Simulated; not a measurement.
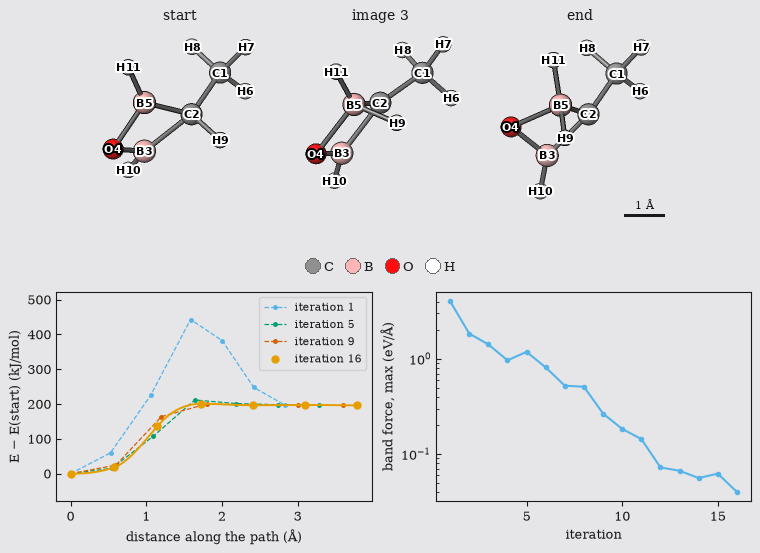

NEB run on C2H6B2O. Images are numbered from 0 (start) to 6 (end). The plot follows the band through its iterations. Style: ball-and-stick. Shown from a free direction.

Computed with UKS BLYP-D4/6-31G. Run with 5 movable images; climbing image; force threshold 0.05 eV/Å; iteration limit 60; starting path through a guess of the saddle point.

Did the band converge, and can the barrier be trusted?

The run is converged, with reservations. The band converged in 16 iterations. The largest component of the band force went from 4 to 0.04 eV/Å. The climbing image converged on the top of the path. Its vibrational analysis gives one imaginary mode (425i cm⁻¹), as a transition state must have. The first iteration put the highest image at 443.0 kJ/mol. Forward barrier 200.9 kJ/mol, backward barrier 4.5 kJ/mol, with image 3 at the top; the reaction energy is +196.4 kJ/mol.

The run took 5.2 min on 1 thread of Arm Neoverse V1 (shared host), peak memory 0.14 GiB.
